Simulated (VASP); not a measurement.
# Te2Mo with r2SCAN: from relaxation to properties, part 3 of 6

Aim: relax Te2Mo with r2SCAN, compute its properties on that cell and hold them against experiment. The start is a cell from a database of measured crystal structures.

VASP 6.6.1, plane waves and PAW; the level of theory is named at each step.

So far, gap on the k-mesh (eV): step 2 (full relaxation (r2SCAN)) 1.03; step 3 (second relaxation) 1.04. The relaxed cell has a = 3.559, c = 14.581 Å (conventional setting).

## Step 5: Bands along the symmetry lines (r2SCAN)

Level of this step: r2SCAN; plane waves and PAW (Te, Mo_sv) (VASP).

Levels along the symmetry lines show where the bands peak and cross; KPOINTS_OPT computes them in the converged potential.

Contents of INCAR:

```
SYSTEM = Te2Mo
PREC = Accurate
ENCUT = 400
EDIFF = 1E-06
NELM = 100
ISMEAR = 0
SIGMA = 0.05
LREAL = .FALSE.
ALGO = Normal
METAGGA = R2SCAN
LASPH = .TRUE.
NBANDS = 42
LORBIT = 11
LWAVE = .FALSE.
LCHARG = .FALSE.
KPAR = 4
```

Contents of POSCAR:

```
Te2Mo
1.0
    3.5590825935      0.0000000000      0.0000000000
   -1.7795412968      3.0822559402      0.0000000000
    0.0000000000      0.0000000000     14.5810404468
Te Mo
4 2
Direct
    0.3333333333      0.6666666667      0.6270511572
    0.6666666667      0.3333333333      0.1270511572
    0.3333333333      0.6666666667      0.8729488428
    0.6666666667      0.3333333333      0.3729488428
    0.3333333333      0.6666666667      0.2500000000
    0.6666666667      0.3333333333      0.7500000000
```

Contents of KPOINTS:

```
Automatic mesh
0
Gamma
9 9 2
0 0 0
```

Contents of KPOINTS_OPT:

```
Line mode
16
Line-mode
Reciprocal
  0.00000000   0.00000000   0.00000000 GAMMA
  0.50000000   0.00000000   0.00000000 M

  0.50000000   0.00000000   0.00000000 M
  0.33333333   0.33333333   0.00000000 K

  0.33333333   0.33333333   0.00000000 K
  0.00000000   0.00000000   0.00000000 GAMMA

  0.00000000   0.00000000   0.00000000 GAMMA
  0.00000000   0.00000000   0.50000000 A

  0.00000000   0.00000000   0.50000000 A
  0.50000000   0.00000000   0.50000000 L

  0.50000000   0.00000000   0.50000000 L
  0.33333333   0.33333333   0.50000000 H

  0.33333333   0.33333333   0.50000000 H
  0.00000000   0.00000000   0.50000000 A

  0.50000000   0.00000000   0.50000000 L
  0.50000000   0.00000000   0.00000000 M

  0.33333333   0.33333333   0.00000000 K
  0.33333333   0.33333333   0.50000000 H
```

Potentials, in the order of the species: Te and Mo_sv (PBE family, release 64).

On the command line:

```sh
$ mpirun -np 4 vasp_std
```

What it wrote:

```text
[... set-up lines as in an earlier step ...]
 entering main loop
       N       E                     dE             d eps       ncg     rms          rms(c)
DAV:   1     0.189998228160E+03    0.19000E+03   -0.24075E+04  2352   0.925E+02
DAV:   2    -0.155236247600E+03   -0.34523E+03   -0.32813E+03  2406   0.255E+02
DAV:   3    -0.171294180381E+03   -0.16058E+02   -0.15780E+02  2404   0.490E+01
DAV:   4    -0.171557303656E+03   -0.26312E+00   -0.26286E+00  2398   0.642E+00
DAV:   5    -0.171564240200E+03   -0.69365E-02   -0.69361E-02  2468   0.100E+00    0.235E+01
DAV:   6    -0.155792417286E+03    0.15772E+02   -0.83897E+00  2098   0.175E+01    0.865E+00
DAV:   7    -0.155750074434E+03    0.42343E-01   -0.12364E+00  2132   0.572E+00    0.493E+00
DAV:   8    -0.155687585395E+03    0.62489E-01   -0.59647E-01  2186   0.414E+00    0.317E+00
DAV:   9    -0.155657840870E+03    0.29745E-01   -0.15118E-01  2192   0.183E+00    0.785E-01
DAV:  10    -0.155658590910E+03   -0.75004E-03   -0.19631E-02  2246   0.619E-01    0.411E-01
DAV:  11    -0.155658567022E+03    0.23887E-04   -0.18874E-03  2360   0.194E-01    0.210E-01
DAV:  12    -0.155658601198E+03   -0.34175E-04   -0.38306E-04  2308   0.717E-02    0.110E-01
DAV:  13    -0.155658582891E+03    0.18307E-04   -0.19718E-04  2160   0.701E-02    0.142E-02
DAV:  14    -0.155658582668E+03    0.22266E-06   -0.17846E-05  2162   0.180E-02    0.322E-02
DAV:  15    -0.155658583751E+03   -0.10835E-05   -0.16940E-06  1680   0.586E-03    0.156E-02
DAV:  16    -0.155658583848E+03   -0.96672E-07   -0.29774E-07  1128   0.292E-03
   1 F= -.15565858E+03 E0= -.15565858E+03  d E =-.241013E-11
 Start KPOINTS_OPT (optional k-point list driver)
k-point batch [1-24\144]
       N       E                     dE             ncg
DAV:   1    -0.254160236163E+04   -0.26537E+05     2392
DAV:   2    -0.110393571629E+05   -0.84978E+04     2448
DAV:   3    -0.114398586813E+05   -0.40050E+03     2374
DAV:   4    -0.114470299369E+05   -0.71713E+01     2320
DAV:   5    -0.114472338552E+05   -0.20392E+00     2480
DAV:   6    -0.114472380063E+05   -0.41511E-02     2396
DAV:   7    -0.114472382027E+05   -0.19636E-03     2518
DAV:   8    -0.114472382130E+05   -0.10325E-04     1724
DAV:   9    -0.114472382137E+05   -0.68604E-06     1642
[...]
k-point batch [121-144\144]
       N       E                     dE             ncg
DAV:   1    -0.300673406408E+04   -0.42727E+05     2408
DAV:   2    -0.112288867870E+05   -0.82222E+04     2422
DAV:   3    -0.116242322180E+05   -0.39535E+03     2374
DAV:   4    -0.116311138934E+05   -0.68817E+01     2232
DAV:   5    -0.116312886052E+05   -0.17471E+00     2336
DAV:   6    -0.116312943430E+05   -0.57378E-02     2240
DAV:   7    -0.116312946303E+05   -0.28735E-03     2388
DAV:   8    -0.116312946448E+05   -0.14401E-04     1736
DAV:   9    -0.116312946456E+05   -0.86588E-06     1384
```

The job ended after 5.6 min (4 MPI ranks of Intel Xeon Platinum 8488C (Sapphire Rapids), shared host; peak memory 1.2 GiB).

OUTCAR, selected parts (step 5):

```text
   k-points           NKPTS =     24   k-points in BZ     NKDIM =     24   number of bands    NBANDS=     42

   NELECT =      52.0000    total number of electrons

 E-fermi :   7.3557

 k-point     1 :       0.0000    0.0000    0.0000
  band No.  band energies     occupation
    ...
     22       6.0589      2.00000
     23       6.0589      2.00000
     24       6.3116      2.00000
     25       6.4833      2.00000
     26       7.1429      2.00000
     27      10.1776      0.00000
     28      10.1776      0.00000
     29      10.2509      0.00000
     30      10.2509      0.00000
     31      10.4505      0.00000
    ...

  Total        0.0490432      0.0490432     -0.0055252     -0.0000000      0.0000000      0.0000000
  in kB        0.4912402      0.4912402     -0.0553431     -0.0000000      0.0000000      0.0000000
  external PRESSURE =       0.3090458 kB  Pullay stress =       0.0000000 kB

 POSITION                                       TOTAL-FORCE (eV/Angst)
 -----------------------------------------------------------------------------------
     -0.00000      2.05484      9.14306        -0.000000      0.000000      0.009292
      1.77954      1.02742      1.85254        -0.000000      0.000000      0.009292
     -0.00000      2.05484     12.72850        -0.000000      0.000000     -0.009292
      1.77954      1.02742      5.43798         0.000000     -0.000000     -0.009292
     -0.00000      2.05484      3.64526         0.000000      0.000000     -0.000000
      1.77954      1.02742     10.93578        -0.000000     -0.000000     -0.000000
 -----------------------------------------------------------------------------------
    total drift:                                0.000000     -0.000000      0.000000

  FREE ENERGIE OF THE ION-ELECTRON SYSTEM (eV)
  ---------------------------------------------------
  free  energy   TOTEN  =      -155.6585838482 eV

  energy  without entropy=     -155.6585838482  energy(sigma->0) =     -155.65858385

[... 9 parts as in an earlier step ...]

[... 7 further parts left out ...]
```

Spin-orbit coupling is off here; with elements this heavy it splits and shifts levels by tenths of an eV or more.

Numbers from this step:

- SCF cycles: 16
- bands: 42
- Fermi energy: 7.356 eV
- pressure: 0.03090 GPa
- least gap on mesh and path: 1.006 eV
- least direct gap on mesh and path: 1.069 eV
- conduction bottom at k: 0.2, 0.2, 0

The electronic bands at the labelled points (eV, zero at the valence-band top; v1 is the highest filled band, c1 the lowest empty one):

| point | v4 | v3 | v2 | v1 | c1 | c2 | c3 | c4 |
| --- | --- | --- | --- | --- | --- | --- | --- | --- |
| Γ | -1.08 | -0.83 | -0.66 | 0.00 | 3.03 | 3.03 | 3.11 | 3.11 |
| M | -0.88 | -0.86 | -0.64 | -0.48 | 1.36 | 1.40 | 1.65 | 1.86 |
| K | -1.89 | -1.89 | -0.16 | -0.02 | 1.04 | 1.04 | 1.60 | 2.31 |
| Γ | -1.08 | -0.83 | -0.66 | 0.00 | 3.03 | 3.03 | 3.11 | 3.11 |
| A | -1.09 | -1.09 | -0.14 | -0.14 | 3.06 | 3.06 | 3.06 | 3.06 |
| L | -0.86 | -0.86 | -0.56 | -0.56 | 1.38 | 1.38 | 1.77 | 1.77 |
| H | -1.96 | -1.96 | -0.10 | -0.10 | 1.05 | 1.05 | 1.92 | 1.92 |
| A | -1.09 | -1.09 | -0.14 | -0.14 | 3.06 | 3.06 | 3.06 | 3.06 |
| jump to L | -0.86 | -0.86 | -0.56 | -0.56 | 1.38 | 1.38 | 1.77 | 1.77 |
| M | -0.88 | -0.86 | -0.64 | -0.48 | 1.36 | 1.40 | 1.65 | 1.86 |
| jump to K | -1.89 | -1.89 | -0.16 | -0.02 | 1.04 | 1.04 | 1.60 | 2.31 |
| H | -1.96 | -1.96 | -0.10 | -0.10 | 1.05 | 1.05 | 1.92 | 1.92 |

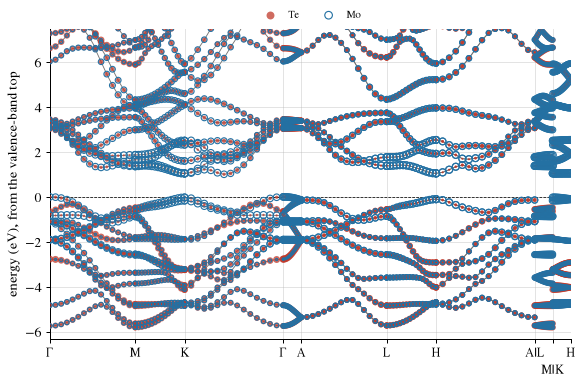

Electronic bands along the path; dots are coloured as in the legend, and their area grows with the weight.

The path lowers the gap by 0.04 eV against the mesh alone, so a band edge lies off the mesh.

## Step 6: Total and projected DOS (r2SCAN)

A density of states needs more k-points than a total energy; ISMEAR = -5 takes tetrahedra, and LORBIT projects the states on the PAW spheres. The mesh is finer than in the run before.

INCAR: that of step 5 with these lines changed.

```diff
@@ -5,3 +5,3 @@
 NELM = 100
-ISMEAR = 0
+ISMEAR = -5
 SIGMA = 0.05
@@ -16 +16,2 @@
 KPAR = 4
+NEDOS = 2001
```

POSCAR is that of step 5.

Contents of KPOINTS:

```
Automatic mesh
0
Gamma
13 13 3
0 0 0
```

On the command line:

```sh
$ mpirun -np 4 vasp_std
```

What it wrote:

```text
[... set-up lines as in an earlier step ...]
 entering main loop
       N       E                     dE             d eps       ncg     rms          rms(c)
DAV:   1     0.196737464887E+03    0.19674E+03   -0.24121E+04  4112   0.925E+02
DAV:   2    -0.154415226894E+03   -0.35115E+03   -0.33518E+03  4240   0.255E+02
DAV:   3    -0.171275785577E+03   -0.16861E+02   -0.16570E+02  4180   0.499E+01
DAV:   4    -0.171557307862E+03   -0.28152E+00   -0.28114E+00  4174   0.661E+00
DAV:   5    -0.171564727515E+03   -0.74197E-02   -0.74189E-02  4384   0.104E+00    0.235E+01
DAV:   6    -0.155792452617E+03    0.15772E+02   -0.83520E+00  3704   0.175E+01    0.865E+00
DAV:   7    -0.155750019196E+03    0.42433E-01   -0.11657E+00  3764   0.572E+00    0.492E+00
DAV:   8    -0.155687479959E+03    0.62539E-01   -0.56394E-01  3862   0.414E+00    0.317E+00
DAV:   9    -0.155658027293E+03    0.29453E-01   -0.14557E-01  3788   0.183E+00    0.776E-01
DAV:  10    -0.155658798515E+03   -0.77122E-03   -0.19603E-02  4030   0.618E-01    0.414E-01
DAV:  11    -0.155658766973E+03    0.31542E-04   -0.17955E-03  4080   0.192E-01    0.214E-01
DAV:  12    -0.155658801508E+03   -0.34535E-04   -0.37451E-04  4198   0.713E-02    0.115E-01
DAV:  13    -0.155658783241E+03    0.18267E-04   -0.19411E-04  3764   0.698E-02    0.141E-02
DAV:  14    -0.155658783184E+03    0.56591E-07   -0.17166E-05  3648   0.176E-02    0.338E-02
DAV:  15    -0.155658784247E+03   -0.10628E-05   -0.17223E-06  2950   0.601E-03    0.164E-02
DAV:  16    -0.155658784363E+03   -0.11581E-06   -0.28078E-07  1980   0.282E-03
   1 F= -.15565878E+03 E0= -.15565878E+03  d E =0.000000E+00
```

It took 2.9 min on 4 MPI ranks; peak memory 1.3 GiB.

From OUTCAR (step 6):

```text
   k-points           NKPTS =     42   k-points in BZ     NKDIM =     42   number of bands    NBANDS=     42

   NELECT =      52.0000    total number of electrons

 E-fermi :   7.1508

 k-point     1 :       0.0000    0.0000    0.0000
  band No.  band energies     occupation
    ...
     22       6.0589      2.00000
     23       6.0589      2.00000
     24       6.3115      2.00000
     25       6.4833      2.00000
     26       7.1428      2.00000
     27      10.1776      0.00000
     28      10.1776      0.00000
     29      10.2509      0.00000
     30      10.2509      0.00000
     31      10.4505      0.00000
    ...

  Total        0.0498624      0.0498624     -0.0110642     -0.0000000      0.0000000     -0.0000000
  in kB        0.4994455      0.4994455     -0.1108240     -0.0000000      0.0000000     -0.0000000
  external PRESSURE =       0.2960224 kB  Pullay stress =       0.0000000 kB

 POSITION                                       TOTAL-FORCE (eV/Angst)
 -----------------------------------------------------------------------------------
     -0.00000      2.05484      9.14306         0.000000     -0.000000      0.009403
      1.77954      1.02742      1.85254        -0.000000      0.000000      0.009403
     -0.00000      2.05484     12.72850         0.000000     -0.000000     -0.009403
      1.77954      1.02742      5.43798        -0.000000      0.000000     -0.009403
     -0.00000      2.05484      3.64526         0.000000      0.000000     -0.000000
      1.77954      1.02742     10.93578        -0.000000      0.000000     -0.000000
 -----------------------------------------------------------------------------------
    total drift:                                0.000000     -0.000000      0.000000

  FREE ENERGIE OF THE ION-ELECTRON SYSTEM (eV)
  ---------------------------------------------------
  free  energy   TOTEN  =      -155.6587843631 eV

  energy  without entropy=     -155.6587843631  energy(sigma->0) =     -155.65878436

[... 8 parts as in an earlier step ...]

[... 8 further parts left out ...]
```

This step gave:

| Property | Result |
| --- | --- |
| irreducible k-points | 42 |
| free energy (TOTEN) | -155.6588 eV |
| Fermi energy | 7.151 eV |
| pressure | 0.02960 GPa |
| conduction bottom at k | 0.2308, 0.1538, 0 |
| least direct gap at k | 0.3077, 0.3077, 0 |
| gap on the k-mesh | 1.032 eV |
| least direct gap on the k-mesh | 1.160 eV |

The density of states has structure finer than the step of the table below, so its rows give means over 1 eV, whole bins alone (the curve runs from -12.0 to 3.19 eV). Peaks (eV: height): total -4.7: 10.1, -1.8: 10.3, -1.5: 11.0, 1.8: 11.6; Mo d -1.5: 3.98, -0.6: 3.34, 1.4: 5.38, 1.8: 7.03; Te p -4.7: 3.19, -3.5: 2.61, -1.8: 3.24, -1.5: 3.05; Te s -11.2: 4.30; Te d -1.5: 0.13, -1.1: 0.101, 1.8: 0.207, 2.5: 0.202.

States under -12.0 eV and over 3.2 eV are left out. Density of states against energy, zero at the valence-band top; means over each step; values in states/eV/cell:

| energy (eV) | total | Mo d | Te p | Te s | Te d | Mo p | Mo s |
| --- | --- | --- | --- | --- | --- | --- | --- |
| -11 | 4.75 | 0.188 | 0.0362 | 3.17 | 0.00241 | 0.0459 | 0.0184 |
| -10 | 0 | 0 | 0 | 0 | 0 | 0 | 0 |
| -9 | 0 | 0 | 0 | 0 | 0 | 0 | 0 |
| -8 | 0 | 0 | 0 | 0 | 0 | 0 | 0 |
| -7 | 0 | 0 | 0 | 0 | 0 | 0 | 0 |
| -6 | 0.353 | 0.0243 | 0.108 | 0.00386 | 0.00123 | 0.00273 | 0.0243 |
| -5 | 4.58 | 0.613 | 1.42 | 0.0540 | 0.0252 | 0.0516 | 0.159 |
| -4 | 3.87 | 0.629 | 1.19 | 0.118 | 0.0265 | 0.0539 | 0.0939 |
| -3 | 5.63 | 1.43 | 1.70 | 0.112 | 0.0534 | 0.0724 | 0.0707 |
| -2 | 5.79 | 1.84 | 1.72 | 0.0696 | 0.0574 | 0.0754 | 0.0224 |
| -1 | 5.96 | 2.26 | 1.50 | 0.0499 | 0.0662 | 0.101 | 0.0199 |
| 0 | 1.81 | 0.904 | 0.336 | 0.0127 | 0.0134 | 0.0172 | 0.0142 |
| 1 | 2.35 | 1.55 | 0.197 | 0.0212 | 0.0261 | 0.00947 | 0.0219 |
| 2 | 6.92 | 3.85 | 1.03 | 0.101 | 0.137 | 0.0441 | 0.0491 |

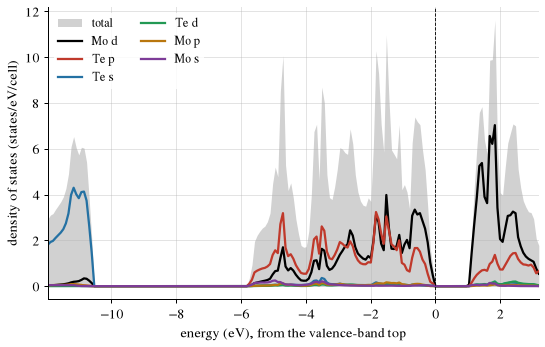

Density of states, plotted against energy.

The gap on this mesh is 1.03 eV. In the top eV of the valence band the largest shares in the PAW spheres are Mo d 48 % and Te p 20 %; in the lowest eV of the conduction band, Mo d 63 % and Te p 11 %. The rest lies in smaller channels or between the spheres.

[end of part 3 of 6]

[Lines on the potential files, build, host, timing and source positions are cut from VASP's logs without a mark.]

[Logs are printed without paths, hosts, clocks, repeated set-up lines and the standing remarks that a program may print on its own settings, such as how far it seeks lower states.]

[Hosts, paths, dates, database ids (printed as entryN), source tags and the programs' standing remarks are cut or masked in the printed files.]

[A measured line is paired with the nearest computed mode of its activity, which favours agreement.]

[In band tables of VASP the shares of atoms and orbitals are scaled to a sum of 1 inside the atoms' spheres.]
